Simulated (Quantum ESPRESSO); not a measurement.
# The (110) face of bcc Mo (7-atom slab): surface electronic structure, part 2 of 4

How far below the vacuum do the levels of the (110) face of bcc Mo (7-atom slab) lie, and where along the normal do they sit?

Quantum ESPRESSO 7.5; DFT, PBEsol, plane waves, ultrasoft GBRV pseudopotentials, scalar-relativistic.

So far: The starting structure; Relaxing the atoms.

## Step 3: Self-consistent run

The self-consistent run comes first.

scf.in reads:

```
&control
  calculation = 'scf'
  prefix = 'pes'
  outdir = './tmp'
  pseudo_dir = './pp'
  tprnfor = .true.
/
&system
  ibrav = 0
  nat = 7
  ntyp = 1
  ecutwfc = 40.0
  ecutrho = 200.0
  occupations = 'smearing'
  nbnd = 57
  smearing = 'fd'
  degauss = 0.00367
/
&electrons
  conv_thr = 4.2e-08
  mixing_beta = 0.3
  electron_maxstep = 120
  mixing_mode = 'local-TF'
/
ATOMIC_SPECIES
Mo 95.9500 mo_pbesol_v1.uspp.F.UPF
CELL_PARAMETERS angstrom
 3.146999920 0.000000000 0.000000000
 1.573499960 2.225265680 0.000000000
 0.000000000 0.000000000 27.351589680
ATOMIC_POSITIONS crystal
Mo 0.000000000 0.000000000 0.738529320
Mo 0.500000000 0.000000000 0.662232160
Mo 0.000000000 0.000000000 0.581357790
Mo 0.500000000 0.000000000 0.500000000
Mo 0.000000000 0.000000000 0.418642210
Mo 0.500000000 0.000000000 0.337767840
Mo 0.000000000 0.000000000 0.261470680
K_POINTS automatic
16 16 1 0 0 0
```

Launch:

```console
> OMP_NUM_THREADS=1 mpirun -n 4 pw.x -nk 4 -in scf.in > scf.out
```

Output:

```text
[banner, memory and clock lines left out]
Program PWSCF v.7.5 starts

          URL

     Message from routine setup:
     using ibrav=0 with symmetry is DISCOURAGED, use correct ibrav instead

     G-vector sticks info

     bravais-lattice index     =            0
     lattice parameter (alat)  =       5.9470  a.u.
     unit-cell volume          =    1292.5810 (a.u.)^3
     number of atoms/cell      =            7
     number of atomic types    =            1
     number of electrons       =        98.00
     number of Kohn-Sham states=           57
     kinetic-energy cutoff     =      40.0000  Ry
     charge density cutoff     =     200.0000  Ry
     scf convergence threshold =      4.2E-08
     mixing beta               =       0.3000
     number of iterations used =            8  local-TF  mixing
     Exchange-correlation= SLA  PW   PSX  PSC
                           (   1   4  10   8   0   0   0)

     celldm(1)=   5.946968  celldm(2)=   0.000000  celldm(3)=   0.000000
     celldm(4)=   0.000000  celldm(5)=   0.000000  celldm(6)=   0.000000

     crystal axes: (cart. coord. in units of alat)
               a(1) = (   1.000000   0.000000   0.000000 )
               a(2) = (   0.500000   0.707107   0.000000 )
               a(3) = (   0.000000   0.000000   8.691322 )

     reciprocal axes: (cart. coord. in units 2 pi/alat)
               b(1) = (  1.000000 -0.707107  0.000000 )
               b(2) = (  0.000000  1.414213  0.000000 )
               b(3) = (  0.000000  0.000000  0.115057 )

     PseudoPot. # 1 for Mo read from file:
     ./pp/mo_pbesol_v1.uspp.F.UPF
     Pseudo is Ultrasoft + core correction, Zval = 14.0
     Generated by new atomic code, or converted to UPF format
     Using radial grid of  889 points,  6 beta functions with:
                l(1) =   0
                l(2) =   0
                l(3) =   1
                l(4) =   1
                l(5) =   2
                l(6) =   2
     Q(r) pseudized with  6 coefficients,  rinner =    1.000   1.000   1.000
                                                       1.000   1.000

     atomic species   valence    mass     pseudopotential
     Mo               14.00    95.95000     Mo( 1.00)

      8 Sym. Ops., with inversion, found

   Cartesian axes

     site n.     atom                  positions (alat units)
         1        Mo     tau(   1) = (   0.0000000   0.0000000   6.4187961  )
         2        Mo     tau(   2) = (   0.5000000   0.0000000   5.7556730  )
         3        Mo     tau(   3) = (   0.0000000   0.0000000   5.0527678  )
         4        Mo     tau(   4) = (   0.5000000   0.0000000   4.3456610  )
         5        Mo     tau(   5) = (   0.0000000   0.0000000   3.6385543  )
         6        Mo     tau(   6) = (   0.5000000   0.0000000   2.9356491  )
         7        Mo     tau(   7) = (   0.0000000   0.0000000   2.2725259  )

     number of k points=    73  Fermi-Dirac smearing, width (Ry)=  0.0037
                       cart. coord. in units 2pi/alat
        k(    1) = (   0.0000000   0.0000000   0.0000000), wk =   0.0078125
        k(    2) = (   0.0000000   0.0883883   0.0000000), wk =   0.0156250
        k(    3) = (   0.0000000   0.1767766   0.0000000), wk =   0.0156250
        k(    4) = (   0.0000000   0.2651650   0.0000000), wk =   0.0156250
        k(    5) = (   0.0000000   0.3535533   0.0000000), wk =   0.0156250
        k(    6) = (   0.0000000   0.4419416   0.0000000), wk =   0.0156250
        k(    7) = (   0.0000000   0.5303299   0.0000000), wk =   0.0156250
        k(    8) = (   0.0000000   0.6187182   0.0000000), wk =   0.0156250
        k(    9) = (   0.0000000  -0.7071066   0.0000000), wk =   0.0078125
        k(   10) = (   0.0625000  -0.0441942   0.0000000), wk =   0.0312500
        k(   11) = (   0.0625000   0.1325825   0.0000000), wk =   0.0312500
        k(   12) = (   0.0625000   0.2209708   0.0000000), wk =   0.0312500
        k(   13) = (   0.0625000   0.3093591   0.0000000), wk =   0.0312500
        k(   14) = (   0.0625000   0.3977474   0.0000000), wk =   0.0312500
        k(   15) = (   0.0625000   0.4861358   0.0000000), wk =   0.0312500
        k(   16) = (   0.0625000   0.5745241   0.0000000), wk =   0.0312500
[...]
k(   66) = (   0.4375000  -0.9280774   0.0000000), wk =   0.0312500
        k(   67) = (   0.4375000  -0.8396890   0.0000000), wk =   0.0312500
        k(   68) = (   0.4375000  -0.7513007   0.0000000), wk =   0.0312500
        k(   69) = (  -0.5000000   0.3535533   0.0000000), wk =   0.0156250
        k(   70) = (  -0.5000000   0.4419416   0.0000000), wk =   0.0312500
        k(   71) = (  -0.5000000   0.5303299   0.0000000), wk =   0.0312500
        k(   72) = (  -0.5000000   0.6187182   0.0000000), wk =   0.0312500
        k(   73) = (  -0.5000000   0.7071066   0.0000000), wk =   0.0156250

     Dense  grid:    61871 G-vectors     FFT dimensions: (  27,  24, 240)

     Smooth grid:    44147 G-vectors     FFT dimensions: (  24,  24, 216)

     Check: negative core charge=   -0.000001

     Initial potential from superposition of free atoms

     starting charge      97.9932, renormalised to      98.0000

     negative rho (up, down):  2.855E-03 0.000E+00
     Starting wfcs are   91 randomized atomic wfcs

     per-process dynamical memory:   142.2 Mb

     Self-consistent Calculation

     iteration #  1     ecut=    40.00 Ry     beta= 0.30
     Davidson diagonalization with overlap
     ethr =  1.00E-02,  avg # of iterations =  2.0

     negative rho (up, down):  1.008E-03 0.000E+00

     total energy              =    -975.30555067 Ry
     estimated scf accuracy    <       3.44660329 Ry

     iteration #  2     ecut=    40.00 Ry     beta= 0.30
     Davidson diagonalization with overlap
     ethr =  3.52E-03,  avg # of iterations =  1.0

     negative rho (up, down):  1.566E-04 0.000E+00

     total energy              =    -975.11411608 Ry
     estimated scf accuracy    <       1.88915431 Ry

     iteration #  3     ecut=    40.00 Ry     beta= 0.30
     Davidson diagonalization with overlap
     ethr =  1.93E-03,  avg # of iterations =  1.7

     negative rho (up, down):  2.004E-05 0.000E+00

     total energy              =    -975.17555070 Ry
     estimated scf accuracy    <       0.14007236 Ry

     iteration #  4     ecut=    40.00 Ry     beta= 0.30
     Davidson diagonalization with overlap
     ethr =  1.43E-04,  avg # of iterations =  4.5

     negative rho (up, down):  2.217E-06 0.000E+00

     total energy              =    -975.18049827 Ry
     estimated scf accuracy    <       0.10807432 Ry

[...]
-24.3818 -24.3336 -24.3336 -24.3318 -24.2809 -24.2762 -24.2753 -24.2719
   -24.1986 -24.1937 -24.1072 -24.1072   3.0912   3.5885   4.3695   4.8511
     4.9247   5.1171   5.2283   6.7668   6.8832   7.2777   7.7776   8.2879
     8.6358   8.6726   8.7541   8.8346   8.8761   8.9405   8.9671   9.0877
     9.2343  10.0895  10.1435  11.1244  11.3059  11.3798  11.4118  11.4861
    11.7328

          k = 0.0000 0.0884 0.0000 (  5483 PWs)   bands (ev):

   -50.9982 -50.9800 -50.9147 -50.8237 -50.7565 -50.6598 -50.6583 -25.6757
   -25.5750 -25.3135 -24.9680 -24.7637 -24.7370 -24.6460 -24.6191 -24.4731
   -24.3990 -24.3765 -24.3728 -24.3503 -24.3214 -24.3192 -24.3164 -24.2796
   -24.2170 -24.2120 -24.1522 -24.1512   3.2641   3.7573   4.5305   4.9881
     5.0700   5.2759   5.3860   6.9406   7.0544   7.4426   7.9319   8.4256
     8.6143   8.7304   8.7690   8.8839   8.8877   8.9641   8.9730   8.9903
     9.1798   9.6946  10.0813  10.4445  10.6559  10.8092  10.9981  11.1604
    11.3243

          k = 0.0000 0.1768 0.0000 (  5479 PWs)   bands (ev):

   -50.9696 -50.9520 -50.8885 -50.7998 -50.7348 -50.6381 -50.6367 -25.6306
   -25.5358 -25.2866 -24.9612 -24.8229 -24.7958 -24.6760 -24.6736 -24.5278
[...]
10.7278

          k = 0.0000 0.2652 0.0000 (  5447 PWs)   bands (ev):

[...]
10.4897

          k = 0.0000 0.3536 0.0000 (  5468 PWs)   bands (ev):

[...]
10.6467

          k = 0.0000 0.4419 0.0000 (  5476 PWs)   bands (ev):

[...]
11.5262

          k = 0.0000 0.5303 0.0000 (  5512 PWs)   bands (ev):

[...]
12.5390

          k = 0.0000 0.6187 0.0000 (  5536 PWs)   bands (ev):

[...]
13.6372

          k = 0.0000-0.7071 0.0000 (  5538 PWs)   bands (ev):

[...]
13.9228

          k = 0.0625-0.0442 0.0000 (  5486 PWs)   bands (ev):

[...]
11.4827

          k = 0.0625 0.1326 0.0000 (  5486 PWs)   bands (ev):

[...]
10.9966

          k = 0.0625 0.2210 0.0000 (  5475 PWs)   bands (ev):

[...]
10.6281

          k = 0.0625 0.3094 0.0000 (  5469 PWs)   bands (ev):

[...]
10.7133

          k = 0.0625 0.3977 0.0000 (  5485 PWs)   bands (ev):

[...]
11.3677

          k = 0.0625 0.4861 0.0000 (  5511 PWs)   bands (ev):

[...]
12.3193

          k = 0.0625 0.5745 0.0000 (  5531 PWs)   bands (ev):

[...]
13.1384

          k = 0.0625-0.7513 0.0000 (  5536 PWs)   bands (ev):

[...]
k = 0.1250-0.0884 0.0000 (  5493 PWs)   bands (ev):

[...]
k = 0.1250 0.0000 0.0000 (  5472 PWs)   bands (ev):

[...]
k = 0.1250 0.1768 0.0000 (  5493 PWs)   bands (ev):

[...]
k = 0.1250-0.7955 0.0000 (  5560 PWs)   bands (ev):

[...]
k = 0.1250-0.7071 0.0000 (  5550 PWs)   bands (ev):

[...]
k = 0.1875-0.1326 0.0000 (  5506 PWs)   bands (ev):

[...]
k = 0.1875-0.0442 0.0000 (  5489 PWs)   bands (ev):

[...]
k = 0.1875-0.8397 0.0000 (  5548 PWs)   bands (ev):

[...]
k = 0.1875-0.7513 0.0000 (  5560 PWs)   bands (ev):

[...]
k = 0.2500-0.1768 0.0000 (  5535 PWs)   bands (ev):

[...]
k = 0.2500-0.0884 0.0000 (  5513 PWs)   bands (ev):

[...]
k = 0.2500 0.0000 0.0000 (  5526 PWs)   bands (ev):

[...]
k = 0.2500 0.2652 0.0000 (  5530 PWs)   bands (ev):

[...]
k = 0.2500 0.3536 0.0000 (  5519 PWs)   bands (ev):

[...]
k = 0.2500 0.4419 0.0000 (  5508 PWs)   bands (ev):

[...]
k = 0.2500-0.8839 0.0000 (  5525 PWs)   bands (ev):

[...]
k = 0.2500-0.7955 0.0000 (  5537 PWs)   bands (ev):

[...]
k = 0.2500-0.7071 0.0000 (  5558 PWs)   bands (ev):

[...]
k = 0.3125-0.2210 0.0000 (  5541 PWs)   bands (ev):

[...]
k = 0.3125 0.3094 0.0000 (  5545 PWs)   bands (ev):

[...]
k = 0.3125 0.3977 0.0000 (  5512 PWs)   bands (ev):

[...]
k = 0.3750 0.0000 0.0000 (  5538 PWs)   bands (ev):

[...]
k = 0.3750 0.3536 0.0000 (  5528 PWs)   bands (ev):

[...]
k = 0.4375-0.3094 0.0000 (  5552 PWs)   bands (ev):

[...]
k = 0.4375-0.2210 0.0000 (  5553 PWs)   bands (ev):

[...]
k = 0.4375-0.1326 0.0000 (  5538 PWs)   bands (ev):

[...]
k = 0.4375-0.0442 0.0000 (  5548 PWs)   bands (ev):

[...]
k = 0.4375-1.0165 0.0000 (  5521 PWs)   bands (ev):

[...]
k = 0.4375-0.9281 0.0000 (  5525 PWs)   bands (ev):

[...]
12.3273

          k = 0.4375-0.8397 0.0000 (  5531 PWs)   bands (ev):

[...]
12.4005

          k = 0.4375-0.7513 0.0000 (  5542 PWs)   bands (ev):

[...]
12.4886

          k =-0.5000 0.3536 0.0000 (  5548 PWs)   bands (ev):

[...]
12.3142

          k =-0.5000 0.4419 0.0000 (  5544 PWs)   bands (ev):

[...]
12.3089

          k =-0.5000 0.5303 0.0000 (  5542 PWs)   bands (ev):

[...]
12.3251

          k =-0.5000 0.6187 0.0000 (  5546 PWs)   bands (ev):

[...]
9.5014   9.8699  10.2067  10.8115  11.4392  11.6933  11.8835  12.1499
    12.4021

          k =-0.5000 0.7071 0.0000 (  5536 PWs)   bands (ev):

   -50.7778 -50.7774 -50.7472 -50.7215 -50.7129 -50.5845 -50.5845 -25.4707
   -25.4467 -25.4084 -25.3625 -25.2002 -25.1603 -25.0077 -24.9941 -24.9381
   -24.9249 -24.8453 -24.8421 -24.7793 -24.6698 -24.6693 -24.6566 -24.6103
   -24.4787 -24.4155 -24.4077 -24.3722   6.2259   6.2663   6.3602   6.4911
     6.8130   7.0554   7.0725   7.1756   7.2020   7.2730   7.3941   7.4923
     7.5685   8.0099   8.3507   8.5321   8.6852   8.7689   8.8854   9.1855
     9.2363   9.2622   9.9940  10.6908  11.1660  11.4647  11.7047  12.1278
    12.3669

     the Fermi energy is    10.2072 ev

!    total energy              =    -975.17934353 Ry
     estimated scf accuracy    <       0.00000002 Ry
     smearing contrib. (-TS)   =      -0.00308546 Ry
     internal energy E=F+TS    =    -975.17625807 Ry

     The total energy is F=E-TS. E is the sum of the following terms:
     one-electron contribution =   -8270.44498348 Ry
     hartree contribution      =    4156.31867621 Ry
     xc contribution           =    -134.44619358 Ry
     ewald contribution        =    3273.39624278 Ry

     convergence has been achieved in  22 iterations

     negative rho (up, down):  2.990E-03 0.000E+00

     Forces acting on atoms (cartesian axes, Ry/au):

     atom    1 type  1   force =     0.00000000    0.00000000    0.00250624
     atom    2 type  1   force =     0.00000000    0.00000000   -0.00337975
     atom    3 type  1   force =     0.00000000    0.00000000   -0.00581292
     atom    4 type  1   force =     0.00000000    0.00000000    0.00000000
     atom    5 type  1   force =     0.00000000    0.00000000    0.00581292
     atom    6 type  1   force =     0.00000000    0.00000000    0.00337975
     atom    7 type  1   force =     0.00000000    0.00000000   -0.00250624

     Total force =     0.010148     Total SCF correction =     0.000679

     XML data file, charge density, pseudopotentials, collected wavefunctions

                                        0.00s GPU  (    2037 calls)
```

Wall time 3.6 min (4 MPI ranks of Intel Xeon Platinum 8488C (Sapphire Rapids), shared host).

Numbers from this step:

```
free energy  : -13267.9909 eV
Fermi energy : 10.21 eV
```

## Step 4: Planar potential and vacuum level

pp.x writes the bare plus Hartree potential and average.x takes its planar mean, whose flat part in the vacuum is the vacuum level.

pp.in reads:

```
&inputpp
  prefix = 'pes'
  outdir = './tmp'
  filplot = 'v.dat'
  plot_num = 11
/
```

average.in reads:

```
1
v.dat
1.0
400
3
3.779
```

Launch:

```console
> OMP_NUM_THREADS=1 pp.x -in pp.in > pp.out
> OMP_NUM_THREADS=1 average.x < average.in > average.out
```

Output:

```text
[banner, memory and clock lines left out]
Program POST-PROC v.7.5 starts

          URL

     ./tmp/pes.save/

     IMPORTANT: XC functional enforced from input :
     Exchange-correlation= PBESOL
                           (   1   4  10   8   0   0   0)
     Any further DFT definition will be discarded
     Please, verify this is what you really want

     G-vector sticks info

     Check: negative core charge=   -0.000001

     negative rho (up, down):  2.990E-03 0.000E+00

     Calling punch_plot, plot_num =  11
     Writing data to file  v.dat
     Message from routine chdens:
     namelist plot not found or invalid, exiting
```

Run time: 3.5 s. Hardware: 1 MPI rank.

Numbers from this step:

| Property | Result |
| --- | --- |
| work function, upper face | 4.655 eV |
| work function, lower face | 4.655 eV |

The planar mean, electrostatic potential oscillates, so the rows of the table below give means over windows of 2.19 Å about each position, cut where the curve ends. Its maxima inside the range that stand out by 2 % of the span (Å: eV): 8.2: -3.46, 10.3: -2.32, 12.6: -2.08, 14.8: -2.08, 17.0: -2.32, 19.1: -3.46. Its minima: 7.2: -34.2, 9.2: -34.6, 11.4: -34.4, 13.7: -34.5, 15.9: -34.4, 18.1: -34.6, 20.2: -34.2.

From the Fermi level. Planar mean, electrostatic potential against z; means over each step:

| z (Å) | planar mean, electrostatic potential (eV) |
| --- | --- |
| 1.09 | 4.65 |
| 3.29 | 4.64 |
| 5.48 | 1.55 |
| 7.67 | -17.1 |
| 9.86 | -16.3 |
| 12.05 | -16.1 |
| 14.24 | -16.1 |
| 16.43 | -16.3 |
| 18.62 | -17.3 |
| 20.81 | -13.5 |
| 23.00 | 4.43 |
| 25.19 | 4.65 |

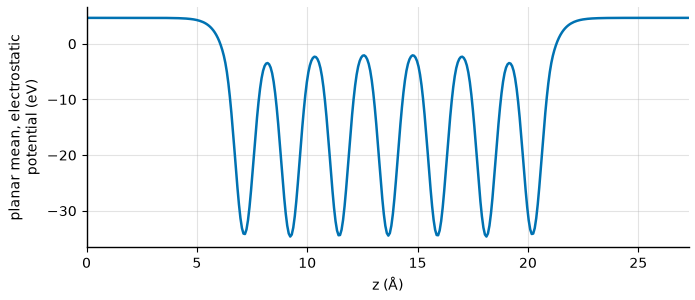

Planar mean, electrostatic potential, plotted against z.

[end of part 2 of 4]

[Logs are printed without paths, hosts, clocks, repeated set-up lines and the standing remarks that a program may print on its own settings, such as how far it seeks lower states.]

[Hosts, paths, dates, database ids (printed as entryN), source tags and the programs' standing remarks are cut or masked in the printed files.]

[Maps of the electrostatic potential energy from the unnamed code leave out the sawtooth potential of an applied field or a dipole correction, so their vacuum need not be flat; work functions include it.]
